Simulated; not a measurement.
Run report: B2H4S2, single-point calculation

B2H4S2, SMILES BSBS, set up with RKS CCSD(T)/x2c-TZVPPall.

The geometry comes from this level: PBE0-D4/def2-TZVP.

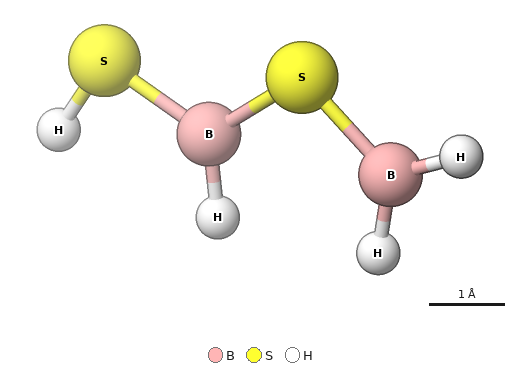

Figure 1. The structure as given in the input (ball-and-stick view, seen at a tilt).

**What the run reported**

- outcome: refused by the program
- hardware: 2 threads of Intel Xeon @ 3.00GHz, 15 GiB of memory available, shared host

A setting was made wrong on purpose: method. The program refused the input: “YAML parse error: error: line 14 column 19: hamiltonian.xc: no functional is named "CCSD(T)" …”

**The input**
```yaml
crystal:
  periodic: [false, false, false]
  atoms:
    - {symbol: B, position_ang: [-0.346068, 1.761916, -0.711410]}
    - {symbol: S, position_ang: [-0.302453, 0.914303, 0.857663]}
    - {symbol: B, position_ang: [0.158429, -0.775839, 0.382141]}
    - {symbol: S, position_ang: [0.316335, -1.981910, 1.681771]}
    - {symbol: H, position_ang: [-0.100173, 1.182691, -1.722072]}
    - {symbol: H, position_ang: [-0.630726, 2.918993, -0.683831]}
    - {symbol: H, position_ang: [0.346089, -1.058537, -0.756978]}
    - {symbol: H, position_ang: [0.650668, -3.018816, 0.896816]}
basis:
  gaussian: {orbitals: x2c-TZVPPall}
hamiltonian: {xc: {name: CCSD(T)}}
scf: {lower_state_search: off}
output: {forces: true}
```

Command:
```bash
dft run in.yaml --threads 2 --pin off --events-out ev --progress --plain --max-ram 4352MiB
```

**Log**
```
Error: YAML parse error: error: line 14 column 19: hamiltonian.xc: no functional is named "CCSD(T)"; the names, which are not case-sensitive, are SVWN5, SPW92, PBE, PBE0, PBEsol, revPBE, revPBE0, RPBE, rPW86-PBE, HSE06, wPBEh, LC-wPBE, HISS, HF, BLYP, B3LYP, B3LYP5, BHLYP, CAM-B3LYP, r2SCAN, r2SCANh, r2SCAN0, r2SCAN50, B97, wB97, wB97X, wB97X-V, B97M-V, wB97M-V, B2PLYP, B2GP-PLYP, PBE0-DH, PBE-QIDH
  --> <input>:14:19
   |
12 | basis:
13 |   gaussian: {orbitals: x2c-TZVPPall}
14 | hamiltonian: {xc: {name: CCSD(T)}}
   |                   ^ hamiltonian.xc: no functional is named "CCSD(T)"; the names, which are not case-sensitive, are SVWN5, SPW92, PBE, PBE0, PBEsol, revPBE, revPBE0, RPBE, rPW86-PBE, HSE06, wPBEh, LC-wPBE, HISS, HF, BLYP, B3LYP, B3LYP5, BHLYP, CAM-B3LYP, r2SCAN, r2SCANh, r2SCAN0, r2SCAN50, B97, wB97, wB97X, wB97X-V, B97M-V, wB97M-V, B2PLYP, B2GP-PLYP, PBE0-DH, PBE-QIDH
15 | scf: {lower_state_search: off}
16 | output: {forces: true}
   |
```

Cost: the run behind this (8 atoms in its input) lasted 0.05 s of wall time on 2 threads of Intel Xeon Platinum 8124M. The machine was shared, so the time is rough. The program was a development build.
